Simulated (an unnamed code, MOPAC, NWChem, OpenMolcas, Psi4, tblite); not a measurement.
**CH6FNSi (SMILES CN[SiH2]F): the zero-point energy at each level's own minimum, rung by rung**

The runs start from one conformer, not always the lowest.

CH6FNSi, singlet, SMILES `CN[SiH2]F`. Each level relaxes the structure for itself.

Each level gives the zero-point energy at each level's own minimum (kJ/mol). The values are calculated.

```tsv
level	kind	program	value (kJ/mol)
GFN2-xTB	semi-empirical	tblite	189.0
PM6	semi-empirical	MOPAC	177.5
PM6-D3H4	semi-empirical	MOPAC	179.2
PM7-	semi-empirical	MOPAC	181.8
HF/3-21G	Hartree–Fock	OpenMolcas	211.7
HF/6-31G* (Cartesian functions)	Hartree–Fock	OpenMolcas	211.8
B3LYP-D3(BJ)/6-31G* (spherical functions)	global hybrid	NWChem	198.6
PBE0-D4/def2-TZVP	global hybrid	unnamed code	196.9
TPSSh-D3(BJ)/def2-SVP (density fitting)	hybrid meta-GGA	Psi4	196.9
```

Harmonic and unscaled. The values span 177.5 to 211.8 kJ/mol.

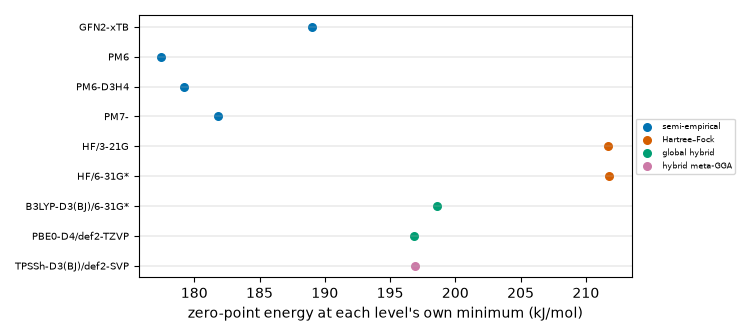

The values of the table, level by level.

The unnamed code was a development build.
